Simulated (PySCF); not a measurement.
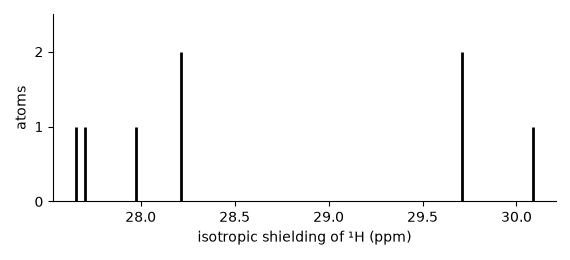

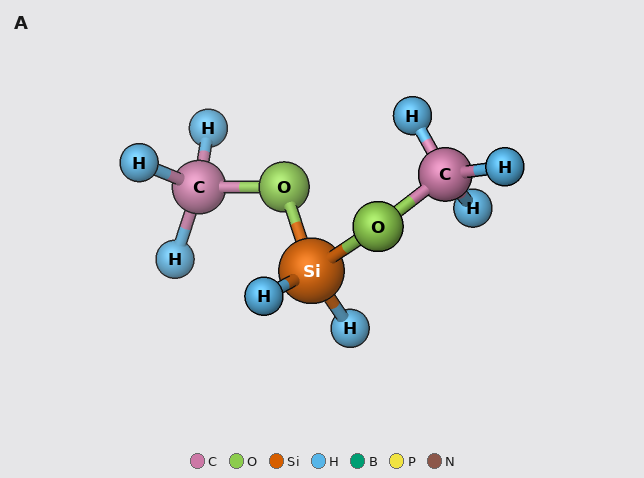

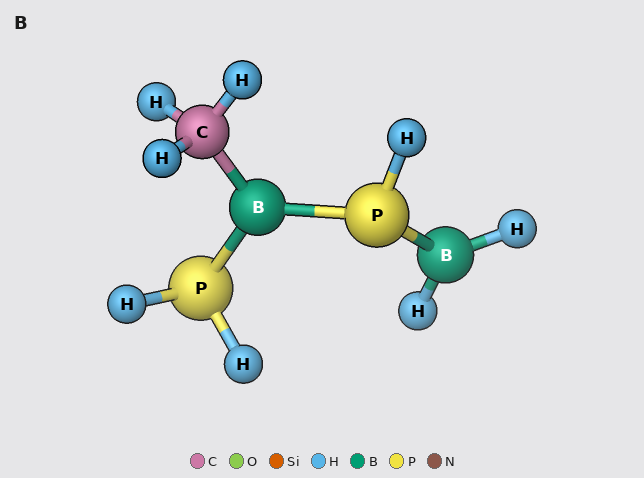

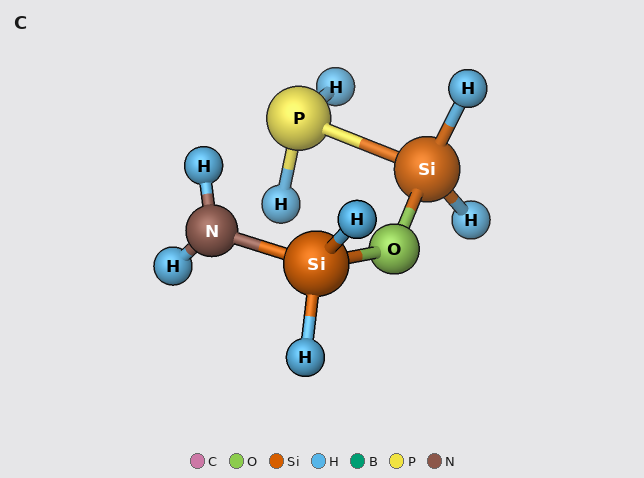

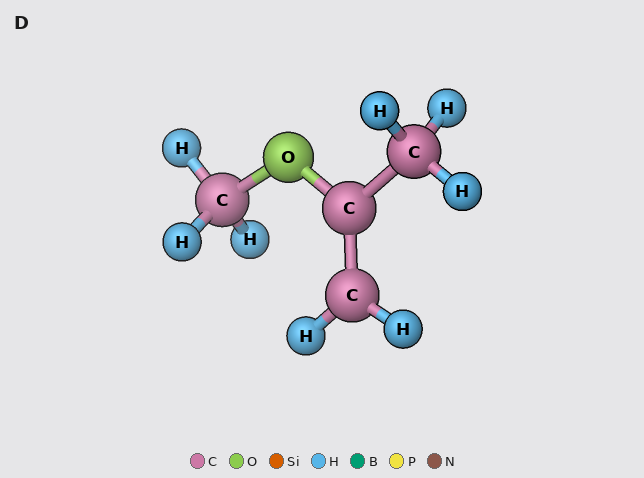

The sticks are computed shieldings of one of the molecules, for one fixed geometry (GFN2-xTB) with near-equal lines merged to their mean. Low shielding means a high chemical shift. Method: GIAO PBE0/pcSseg-1 NMR shielding, non-relativistic, gas phase (PySCF 2.14.0).

> Which molecule gives this pattern?

D, `C=C(C)OC`. Its 8 H atoms give lines at 27.66, 27.70, 27.97, 28.21 (2 atoms), 29.71 (2 atoms), 30.09 ppm.

The geometry is semi-empirical. Around B, P such bond lengths and angles can be off by a tenth of an ångström or more and by several degrees, and values that hang on the shape move with them.

Time and hardware: 4 timed runs behind this (PBE0/pcSseg-1 NMR shielding; inputs of 13 atoms) needed 9.6 to 14 s of wall time each, on one thread (processor not recorded).
